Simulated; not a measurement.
# Dielectric response of CaO (110) films, part 2 of 5

Wanted: ε of rocksalt CaO (110) by finite fields on slabs, and the band edges against the vacuum where run.

Plane-wave DFT, PBEsol, built-in PAW.

So far, gap on the k-mesh (eV): step 2 (relaxation, 10 atoms, units 5) 2.15.

## 3. The relaxed film, single point, 10 atoms, units 5

The film was relaxed beforehand; a single point on the relaxed positions gives its levels and potential.

Input file input.yaml:

```yaml
crystal:
  lattice:
    - [3.40118362, 0.0, 0.0]
    - [0.0, 4.81, 0.0]
    - [0.0, 0.0, 24.802367235]
  atoms:
    - { symbol: Ca, position: [0.5, 0.5, 0.3692276862] }
    - { symbol: O, position: [0.5, 0.0, 0.370250431] }
    - { symbol: Ca, position: [0.0, 0.0, 0.4299743354] }
    - { symbol: O, position: [0.0, 0.5, 0.4296118352] }
    - { symbol: Ca, position: [0.5, 0.5, 0.4999999998] }
    - { symbol: O, position: [0.5, 0.0, 0.5000000004] }
    - { symbol: Ca, position: [0.0, 0.0, 0.5700256646] }
    - { symbol: O, position: [0.0, 0.5, 0.5703881649] }
    - { symbol: Ca, position: [0.5, 0.5, 0.6307723138] }
    - { symbol: O, position: [0.5, 0.0, 0.6297495687] }
kpoints:
  mp_grid: { grid: [8, 6, 1] }
hamiltonian:
  xc: pbesol
scf:
  occupations: { method: fixed }
  convergence: { dr2_threshold: 1.0e-09 }
efield:
  axis: 3
  dipole_correction: true
  ramp_position: 0.97
  ramp_width: 0.06
output:
  eigenvalues: true
  write_potential: true
  write_density: true
  volumetric_format: npy
```

Launch:

```bash
$ dft run input.yaml --threads 4 --pin off --max-ram 12288MiB --backend cpu --events-out ev --progress --plain --runs-dir out
```

Numbers of over 12 decimals in the logs are rounded to 6 here.

Log:

```text
[...]
Crystal: 10 atoms, lattice volume = 405.759 Å³
Basis set: ecut = 420 eV, 7901 PW (Γ)
Bands: 50, of which v1, the nominal top of the filled ones, is band 40 counted from 1 (39 counted from 0)
Symmetry: 4 space group operations
k-points: 20 of 48
[...]
SCF iter   1: F=—  HF=-11787.244741 eV  |F-HF|=—  |Δ(HF+E_count)|=         —  Δρ=7.55e-3  dr2=2.17e-1  ethr=1.77e-3  p=-0.000 e·Å  D=-9.67e-10 V/Å  ΔV_dip=0.00 eV  dr2_dipole=2.67e-10  V_vac-E_F(+/−)=3.80/3.80 eV  ⟨swp⟩=6.5  Hψ=4606  notcnv=0  defer=151
[...]
SCF iter  10: F=-11787.197859 eV  HF=-11787.197859 eV  |F-HF|=1.91e-10  |Δ(HF+E_count)|=   6.11e-9  Δρ=2.82e-7  dr2=2.35e-10  ethr=1.25e-12  p=-0.000 e·Å  D=-2.07e-8 V/Å  ΔV_dip=0.00 eV  dr2_dipole=3.09e-15  V_vac-E_F(+/−)=3.58/3.58 eV  ⟨swp⟩=22.8  Hψ=5959  notcnv=0
SCF 1 converged in 10 iterations: F = -11787.197859 eV  dr2 = 2.35e-10
[...]
SCF converged after 10 iterations
Free energy (F): -11787.197859 eV
[...]
Internal energy: -11787.197859 eV  (E = F + TS)
E sigma→0 (E₀):  -11787.197859 eV
Fermi energy:    0.477932 eV
Dipole field:    D = 0.000000 V/Å  (p = 0.000000 e·Å, saw-weighted, corrected)
Work function:   Φ+ = 3.5793 eV   Φ− = 3.5793 eV
[...]
--- Band table (eV; the first three rows and the last of 20) ---
  k-point 0: bands = [... 36 lower, -0.0613, 0.1232, 0.2312, 0.4779, 2.6313, 2.8223, 3.5292, 4.0776, ... 6 higher]
  k-point 1: bands = [... 36 lower, -0.4269, 0.1125, 0.1964, 0.4386, 2.7990, 2.9503, 3.6041, 4.2563, ... 6 higher]
  k-point 2: bands = [... 36 lower, -0.5265, 0.0713, 0.1295, 0.3642, 3.1488, 3.2623, 3.7719, 4.7502, ... 6 higher]
  k-point 19: bands = [... 36 lower, -0.5904, -0.4987, -0.0989, -0.0965, 4.4426, 4.4511, 5.6828, 5.8203, ... 6 higher]
```

Run time: 14 s. Hardware: 4 threads of Arm Neoverse V1, shared host; peak memory 0.97 GiB; 56 s of CPU time.

This step gave:

```
gap on the k-mesh             : 2.153 eV
dipole along the normal       : 7.14e-8 e·Å
electron affinity, upper face : 1.426 eV
```

Running mean over 1.701 Å of the planar mean; the ramp of the sawtooth is left out. Electron's electrostatic potential energy less the highest filled level against z:

```csv
z (Å),electron's electrostatic potential energy less the highest filled level (eV)
4,3.58
5,3.58
6,3.56
7,3.44
8,1.49
9,-4.01
10,-5.72
11,-4.40
12,-4.35
13,-4.28
14,-4.55
15,-5.69
16,-3.36
17,2.36
18,3.49
19,3.57
20,3.58
21,3.58
```

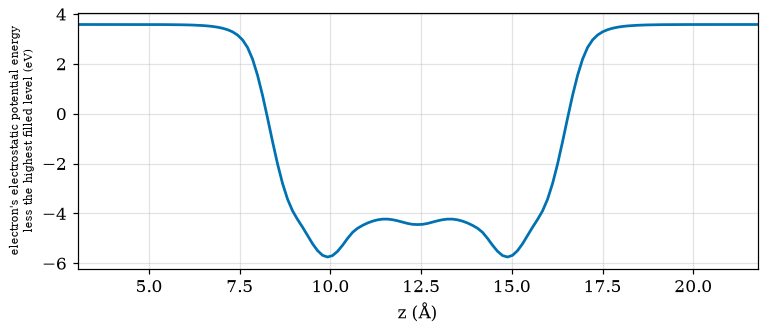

Electron's electrostatic potential energy less the highest filled level against z.

The gap is 2.15 eV, with the valence edge 3.58 eV and the conduction edge 1.43 eV under the upper vacuum level.

## 4. Atoms held, 10 atoms, units 5, field 0.05 V/Å

A sawtooth potential applies the field, turning back in the middle of the vacuum. With the dipole correction the typed value is the field outside the slab. The induced dipole is small, so the SCF threshold is tight.

Changes to input.yaml since step 3:

```diff
@@ -22,3 +22,3 @@
   occupations: { method: fixed }
-  convergence: { dr2_threshold: 1.0e-09 }
+  convergence: { dr2_threshold: 1.0e-10 }
 efield:
@@ -28,4 +28,4 @@
   ramp_width: 0.06
+  amplitude: 0.05
 output:
-  eigenvalues: true
   write_potential: true
```

Log:

```text
[...]
Crystal: 10 atoms, lattice volume = 405.759 Å³
Basis set: ecut = 420 eV, 7901 PW (Γ)
Bands: 50, of which v1, the nominal top of the filled ones, is band 40 counted from 1 (39 counted from 0)
Symmetry: 4 space group operations
k-points: 20 of 48
[...]
SCF iter   1: F=—  HF=-11798.861771 eV  |F-HF|=—  |Δ(HF+E_count)|=         —  Δρ=8.29e-2  dr2=4.01e1  ethr=3.10e-3  p=0.044 e·Å  D=1.97e-2 V/Å  ΔV_dip=-0.49 eV  dr2_dipole=3.94e-4  V_vac-E_F(+/−)=13.41/12.77 eV  ⟨swp⟩=8.3  Hψ=4774  notcnv=0  defer=156
[...]
SCF iter  15: F=-11787.198690 eV  HF=-11787.198690 eV  |F-HF|=3.64e-11  |Δ(HF+E_count)|=  1.89e-10  Δρ=8.29e-8  dr2=1.81e-11  ethr=1.00e-12  p=0.033 e·Å  D=1.48e-2 V/Å  ΔV_dip=-0.37 eV  dr2_dipole=6.46e-14  V_vac-E_F(+/−)=3.94/3.18 eV  ⟨swp⟩=21.1  Hψ=5381  notcnv=0
SCF 1 converged in 15 iterations: F = -11787.198690 eV  dr2 = 1.81e-11
[...]
SCF converged after 15 iterations
[...]
Free energy (F): -11787.198690 eV
[...]
Internal energy: -11787.198690 eV  (E = F + TS)
E sigma→0 (E₀):  -11787.198690 eV
Fermi energy:    0.482564 eV
Dipole field:    D = 0.014828 V/Å  (p = 0.033249 e·Å, saw-weighted, corrected)
Work function:   not extracted (applied field tilts the vacuum); planar V_es + V_field profile in the machine report
[...]
--- Band table (eV; the first three rows and the last of 20) ---
  k-point 0: bands = [... 36 lower, -0.0459, 0.1247, 0.2262, 0.4826, 2.5934, 2.8560, 3.5272, 3.9844, ... 6 higher]
  k-point 1: bands = [... 36 lower, -0.3927, 0.1141, 0.1913, 0.4433, 2.7546, 2.9908, 3.6026, 4.1589, ... 6 higher]
  k-point 2: bands = [... 36 lower, -0.5280, 0.0728, 0.1242, 0.3691, 3.1014, 3.3064, 3.7711, 4.6302, ... 6 higher]
  k-point 19: bands = [... 36 lower, -0.6034, -0.4861, -0.1399, -0.0562, 4.3905, 4.5025, 5.6784, 5.8170, ... 6 higher]
```

It took 18 s on 4 threads; peak memory 0.95 GiB; 70 s of CPU time.

Numbers from this step:

| Property | Result |
| --- | --- |
| gap on the k-mesh | 2.111 eV |
| dipole along the normal | 0.03325 e·Å |

The dipole is 0.0332 e·Å, and the gap on the mesh 2.111 eV.

## 5. Atoms held, 10 atoms, units 5, field -0.05 V/Å

Changes to input.yaml since step 4:

```diff
@@ -28,3 +28,3 @@
   ramp_width: 0.06
-  amplitude: 0.05
+  amplitude: -0.05
 output:
```

Log:

```text
[...]
Crystal: 10 atoms, lattice volume = 405.759 Å³
Basis set: ecut = 420 eV, 7901 PW (Γ)
Bands: 50, of which v1, the nominal top of the filled ones, is band 40 counted from 1 (39 counted from 0)
Symmetry: 4 space group operations
k-points: 20 of 48
[...]
k-point 0: bands = [... 36 lower, -0.0459, 0.1247, 0.2262, 0.4826, 2.5934, 2.8560, 3.5272, 3.9844, ... 6 higher]
  k-point 1: bands = [... 36 lower, -0.3927, 0.1141, 0.1913, 0.4433, 2.7546, 2.9908, 3.6026, 4.1589, ... 6 higher]
  k-point 2: bands = [... 36 lower, -0.5280, 0.0728, 0.1242, 0.3691, 3.1014, 3.3064, 3.7711, 4.6302, ... 6 higher]
  k-point 19: bands = [... 36 lower, -0.6034, -0.4861, -0.1399, -0.0562, 4.3905, 4.5025, 5.6784, 5.8170, ... 6 higher]
[key lines of the parts left out:]
SCF converged after 15 iterations
Free energy (F): -11787.198690 eV
Fermi energy:    0.482564 eV
Dipole field:    D = -0.014828 V/Å  (p = -0.033249 e·Å, saw-weighted, corrected)
```

Wall time 18 s (4 threads); peak memory 0.96 GiB; 70 s of CPU time.

The dipole is -0.0332 e·Å, and the gap on the mesh 2.111 eV.

## 6. Response with the atoms held, 10 atoms, units 5

This step: plane-wave DFT, PBEsol, built-in PAW; response to a field along the normal, atoms held.

The two fields give this film's response with the atoms held: the electronic part.

This step gave:

| Property | Result |
| --- | --- |
| equivalent conductor thickness p/(ε₀AE) | 7.355 Å |
| distance between the outer atoms | 6.487 Å |
| thickness | 8.503 Å |

Local field over the applied field, running mean. From the potentials at -0.05 and 0.05 V/Å; running mean over 1.701 Å, taken twice. The local field over applied field by z:

```csv
z (Å),local field over applied field
5,0.991
6,0.956
7,0.821
8,0.531
9,0.253
10,0.189
11,0.245
12,0.267
13,0.266
14,0.234
15,0.185
16,0.293
17,0.596
18,0.861
19,0.967
20,0.994
```

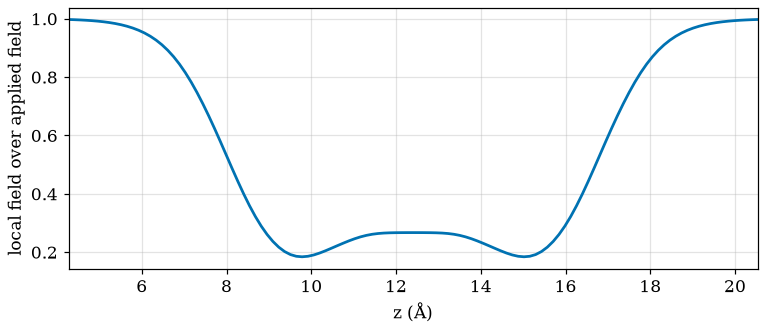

Local field over applied field against z.

The induced electron density oscillates, so the rows of the table below give means over windows of 1 Å about each position, cut where the curve ends. Its maxima inside the range that stand out by 2 % of the span (Å: e/Å³ per V/Å): 8.3: 0.00287, 9.2: 0.00130, 10.2: -4.1e-4, 10.9: -4.0e-4, 11.8: 9.8e-4, 12.5: 1.9e-4, 13.6: 8.1e-4, 14.3: 7.6e-4, 15.0: 7.7e-4, 15.8: -2.1e-4. Its minima: 9.0: 2.1e-4, 9.8: -7.7e-4, 10.5: -7.6e-4, 11.2: -8.1e-4, 12.3: -1.9e-4, 13.0: -9.8e-4, 13.9: 4.0e-4, 14.6: 4.1e-4, 15.6: -0.00130, 16.5: -0.00287.

Electrons, planar mean, per unit field. Induced electron density against z; means over each step:

```csv
z (Å),induced electron density (e/Å³ per V/Å)
5,5.0e-5
6,2.6e-4
7,0.00106
8,0.00252
9,9.9e-4
10,-5.5e-4
11,-5.3e-4
12,3.8e-4
13,-3.4e-4
14,6.1e-4
15,2.9e-4
16,-0.00140
17,-0.00232
18,-8.2e-4
19,-1.9e-4
20,-3.6e-5
```

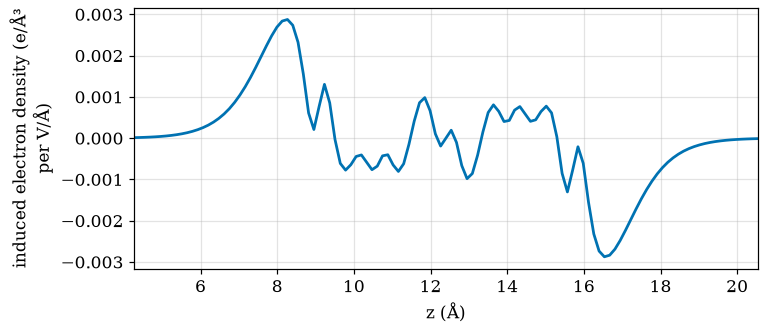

Induced electron density against z.

By hand: between -0.05 and 0.05 V/Å the dipole changes by 0.06650 e·Å, a slope of 0.6650 e·Å²/V. A perfect conductor of thickness t has p = ε₀AEt, so t = 180.95 × 0.6650 / 16.360 = 7.36 Å (e/ε₀ = 180.95 V·Å, A in Å²).

The induced dipole is that of a conductor 7.36 Å thick.

## 7. Field on, atoms free, 10 atoms, field 0.05 V/Å

This step: plane-wave DFT, PBEsol, built-in PAW.

Now the atoms may follow the field. A weak field makes forces of meV/Å to tens of meV/Å, so the force tolerance is set well below the usual one.

Changes to input.yaml since step 5:

```diff
@@ -28,3 +28,6 @@
   ramp_width: 0.06
-  amplitude: -0.05
+  amplitude: 0.05
+relax:
+  f_tol: 0.0006
+  max_steps: 70
 output:
```

Log:

```text
[...]
Crystal: 10 atoms, lattice volume = 405.759 Å³
Basis set: ecut = 420 eV, 7901 PW (Γ), exchange–correlation on 48×72×360 points (8 copies of the dense FFT grid, shifted against one another)
Bands: 50, of which v1, the nominal top of the filled ones, is band 40 counted from 1 (39 counted from 0)
Symmetry: 4 space group operations
k-points: 20 of 48
[...]
SCF iter   1: F=—  HF=-11798.861321 eV  |F-HF|=—  |Δ(HF+E_count)|=         —  Δρ=8.29e-2  dr2=4.01e1  ethr=3.10e-3  p=0.044 e·Å  D=1.97e-2 V/Å  ΔV_dip=-0.49 eV  dr2_dipole=3.94e-4  V_vac-E_F(+/−)=13.41/12.77 eV  ⟨swp⟩=8.3  Hψ=4776  notcnv=0  defer=154
[...]
SCF iter  15: F=-11787.198683 eV  HF=-11787.198683 eV  |F-HF|=6.55e-11  |Δ(HF+E_count)|=  1.80e-10  Δρ=9.00e-8  dr2=2.16e-11  ethr=1.00e-12  p=0.033 e·Å  D=1.48e-2 V/Å  ΔV_dip=-0.37 eV  dr2_dipole=1.65e-13  V_vac-E_F(+/−)=3.94/3.18 eV  ⟨swp⟩=7.0  Hψ=5230  notcnv=0
SCF 1 converged in 15 iterations: F = -11787.198683 eV  dr2 = 2.16e-11
[...]
relax step   1: F+E_penalty+E_count = -11787.19868311 eV  Δ(F+E_penalty+E_count) = +0.000e0 eV  max|allowed force component| = 3.187e-2 eV/Å  Δτ_max = 0.0000 Å  (15 SCF iters, accepted)
[...]
SCF iter   9: F=-11787.198599 eV  HF=-11787.198599 eV  |F-HF|=1.09e-10  |Δ(HF+E_count)|=  3.86e-10  Δρ=1.22e-7  dr2=4.69e-11  ethr=1.00e-12  p=0.048 e·Å  D=2.16e-2 V/Å  ΔV_dip=-0.54 eV  dr2_dipole=7.33e-13  V_vac-E_F(+/−)=3.86/3.26 eV  ⟨swp⟩=7.2  Hψ=5331  notcnv=0
SCF 2 converged in 9 iterations: F = -11787.198599 eV  dr2 = 4.69e-11
[...]
relax step   2: F+E_penalty+E_count = -11787.19859910 eV  Δ(F+E_penalty+E_count) = +8.401e-5 eV  max|allowed force component| = 3.159e-2 eV/Å  Δτ_max = 0.0062 Å  (9 SCF iters, rejected (line search))
SCF iter   1: F=—  HF=-11787.198897 eV  |F-HF|=—  |Δ(HF+E_count)|=         —  Δρ=1.87e-4  dr2=2.63e-4  ethr=5.67e-6  p=0.048 e·Å  D=2.16e-2 V/Å  ΔV_dip=-0.54 eV  dr2_dipole=9.02e-5  V_vac-E_F(+/−)=3.86/3.26 eV  ⟨swp⟩=4.0  Hψ=1980  notcnv=0  defer=157
[...]
SCF iter   9: F=-11787.198887 eV  HF=-11787.198887 eV  |F-HF|=8.73e-11  |Δ(HF+E_count)|=  3.04e-10  Δρ=7.15e-8  dr2=1.45e-11  ethr=1.00e-12  p=0.041 e·Å  D=1.84e-2 V/Å  ΔV_dip=-0.46 eV  dr2_dipole=6.62e-13  V_vac-E_F(+/−)=3.90/3.22 eV  ⟨swp⟩=7.0  Hψ=5124  notcnv=0
SCF 3 converged in 9 iterations: F = -11787.198887 eV  dr2 = 1.45e-11
relax step   3: F+E_penalty+E_count = -11787.19888743 eV  Δ(F+E_penalty+E_count) = -2.043e-4 eV  max|allowed force component| = 3.564e-3 eV/Å  Δτ_max = 0.0025 Å  (9 SCF iters, accepted)
[...]
relax step   4: F+E_penalty+E_count = -11787.19879805 eV  Δ(F+E_penalty+E_count) = +8.938e-5 eV  max|allowed force component| = 2.941e-2 eV/Å  Δτ_max = 0.0021 Å  (8 SCF iters, rejected (line search))
SCF iter   1: F=—  HF=-11787.198860 eV  |F-HF|=—  |Δ(HF+E_count)|=         —  Δρ=9.32e-5  dr2=1.32e-4  ethr=1.59e-6  p=0.045 e·Å  D=2.01e-2 V/Å  ΔV_dip=-0.50 eV  dr2_dipole=3.97e-5  V_vac-E_F(+/−)=3.88/3.24 eV  ⟨swp⟩=2.2  Hψ=1666  notcnv=0  defer=159
[...]
SCF iter   8: F=-11787.198889 eV  HF=-11787.198889 eV  |F-HF|=1.44e-10  |Δ(HF+E_count)|=  4.04e-10  Δρ=1.23e-7  dr2=3.00e-11  ethr=1.00e-12  p=0.041 e·Å  D=1.85e-2 V/Å  ΔV_dip=-0.46 eV  dr2_dipole=6.97e-13  V_vac-E_F(+/−)=3.90/3.23 eV  ⟨swp⟩=7.0  Hψ=5526  notcnv=0
SCF 5 converged in 8 iterations: F = -11787.198889 eV  dr2 = 3.00e-11
relax step   5: F+E_penalty+E_count = -11787.19888881 eV  Δ(F+E_penalty+E_count) = -1.387e-6 eV  max|allowed force component| = 3.847e-4 eV/Å  Δτ_max = 0.0003 Å  (8 SCF iters, accepted)
NSCF: frozen V_eff on 20 k-points
the band table was solved once a step of the walk had ended and its energy, with any forces and stress, was formed, with the checks that follow a solve (6091 applications of the Hamiltonian). They found nothing against the state; the energy, forces and stress were not computed again (output.eigenvalues in the input reference)
[...]
SCF converged after 8 iterations
[...]
Free energy (F): -11787.198889 eV
[...]
Internal energy: -11787.198889 eV  (E = F + TS)
E sigma→0 (E₀):  -11787.198889 eV
Fermi energy:    0.477984 eV
Dipole field:    D = 0.018502 V/Å  (p = 0.041487 e·Å, saw-weighted, corrected)
Work function:   not extracted (applied field tilts the vacuum); planar V_es + V_field profile in the machine report
[...]
--- Forces (eV/Å), atoms counted from 1 ---
  atom   1  Ca     0.00000000     0.00000000    -0.00032444
  atom   2  O      0.00000000     0.00000000    -0.00012927
  atom   3  Ca     0.00000000     0.00000000     0.00025951
  atom   4  O      0.00000000     0.00000000     0.00038521
  atom   5  Ca     0.00000000     0.00000000    -0.00010397
  atom   6  O      0.00000000     0.00000000    -0.00022691
  atom   7  Ca     0.00000000     0.00000000     0.00009101
  atom   8  O      0.00000000     0.00000000     0.00023487
  atom   9  Ca     0.00000000     0.00000000    -0.00027633
  atom  10  O      0.00000000     0.00000000     0.00009560
  max |Σ_I F_I| component: 5.28e-6 eV/Å
--- Band table (eV; the first three rows and the last of 20) ---
  k-point 0: bands = [... 36 lower, -0.0602, 0.1232, 0.2310, 0.4780, 2.6187, 2.8331, 3.5287, 4.0193, ... 6 higher]
  k-point 1: bands = [... 36 lower, -0.4200, 0.1125, 0.1962, 0.4386, 2.7839, 2.9639, 3.6038, 4.1949, ... 6 higher]
  k-point 2: bands = [... 36 lower, -0.5266, 0.0713, 0.1293, 0.3643, 3.1336, 3.2768, 3.7721, 4.6675, ... 6 higher]
  k-point 19: bands = [... 36 lower, -0.5916, -0.4977, -0.1110, -0.0846, 4.4259, 4.4683, 5.6827, 5.8202, ... 6 higher]
--- Relaxed structure (5 steps of the walk, 3 accepted, 0 SCFs on fresh bases) ---
  F+E_penalty+E_count = -11787.19888881 eV   max|allowed force component| = 3.847e-4 eV/Å
  atoms:
    - { symbol: Ca, position: [0.5, 0.5, 0.369316] }
    - { symbol: O, position: [0.5, 0.0, 0.370149] }
    - { symbol: Ca, position: [0.0, 0.0, 0.429981] }
    - { symbol: O, position: [0.0, 0.5, 0.429623] }
    - { symbol: Ca, position: [0.5, 0.5, 0.500088] }
    - { symbol: O, position: [0.5, 0.0, 0.499901] }
    - { symbol: Ca, position: [0.0, 0.0, 0.570033] }
    - { symbol: O, position: [0.0, 0.5, 0.570400] }
    - { symbol: Ca, position: [0.5, 0.5, 0.630862] }
    - { symbol: O, position: [0.5, 0.0, 0.629648] }
```

Elapsed: 48 s, on 4 threads; peak memory 0.86 GiB.

Hardly anything moved in the relaxation; the energy changed by under 0.2 meV an atom.

Numbers from this step:

- gap on the k-mesh: 2.141 eV
- dipole along the normal: 0.04149 e·Å

The relaxation took 5 steps and lowered the energy by 2.1e-4 eV; the largest force on the free atoms ends at 3.8e-4 eV/Å.

The dipole is 0.0415 e·Å, and the gap on the mesh 2.141 eV.

## 8. Field on, atoms free, 10 atoms, field -0.05 V/Å

The opposite sign, again from the field-free geometry; the difference of the two cancels what relaxes without a field.

Changes to input.yaml since step 7:

```diff
@@ -28,3 +28,3 @@
   ramp_width: 0.06
-  amplitude: 0.05
+  amplitude: -0.05
 relax:
```

Log:

```text
[...]
Crystal: 10 atoms, lattice volume = 405.759 Å³
Basis set: ecut = 420 eV, 7901 PW (Γ), exchange–correlation on 48×72×360 points (8 copies of the dense FFT grid, shifted against one another)
Bands: 50, of which v1, the nominal top of the filled ones, is band 40 counted from 1 (39 counted from 0)
Symmetry: 4 space group operations
k-points: 20 of 48
[...]
- { symbol: O, position: [0.5, 0.0, 0.370352] }
    - { symbol: Ca, position: [0.0, 0.0, 0.429967] }
    - { symbol: O, position: [0.0, 0.5, 0.429600] }
    - { symbol: Ca, position: [0.5, 0.5, 0.499912] }
    - { symbol: O, position: [0.5, 0.0, 0.500099] }
    - { symbol: Ca, position: [0.0, 0.0, 0.570019] }
    - { symbol: O, position: [0.0, 0.5, 0.570377] }
    - { symbol: Ca, position: [0.5, 0.5, 0.630684] }
    - { symbol: O, position: [0.5, 0.0, 0.629851] }
[key lines of the parts left out:]
SCF converged after 8 iterations
Free energy (F): -11787.198889 eV
Fermi energy:    0.477984 eV
Dipole field:    D = -0.018502 V/Å  (p = -0.041488 e·Å, saw-weighted, corrected)
```

The job ended after 48 s (4 threads; peak memory 0.86 GiB).

Hardly anything moved in the relaxation; the energy changed by under 0.2 meV an atom.

The relaxation took 5 steps and lowered the energy by 2.1e-4 eV; the largest force on the free atoms ends at 3.8e-4 eV/Å.

The dipole is -0.0415 e·Å, and the gap on the mesh 2.141 eV.

## 9. Response with the atoms relaxed, 10 atoms, units 5

This step: plane-wave DFT, PBEsol, built-in PAW; response to a field along the normal, atoms relaxed.

The two relaxed runs give the static response.

Numbers from this step:

* equivalent conductor thickness p/(ε₀AE): 9.178 Å

Local field over the applied field, running mean. From the potentials at -0.05 and 0.05 V/Å; running mean over 1.701 Å, taken twice. The local field over applied field by z:

```csv
z (Å),local field over applied field
5,0.992
6,0.962
7,0.830
8,0.394
9,-0.0579
10,0.0320
11,0.182
12,-0.0192
13,0.0160
14,0.179
15,-0.0322
16,-0.0118
17,0.500
18,0.877
19,0.972
20,0.995
```

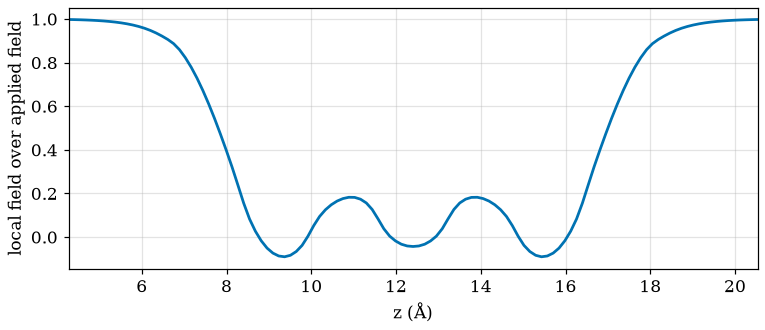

Local field over applied field, plotted against z.

The induced dipole is that of a conductor 9.18 Å thick.

(Continued in part 3 of 5.)

[Logs are printed without paths, hosts, clocks, repeated set-up lines and the standing remarks that a program may print on its own settings, such as how far it seeks lower states.]

[Hosts, paths, dates, database ids (printed as entryN), source tags and the programs' standing remarks are cut or masked in the printed files.]

[Maps of the electrostatic potential energy from the program leave out the sawtooth potential of an applied field or a dipole correction, so their vacuum need not be flat; planar profiles and work functions include it.]
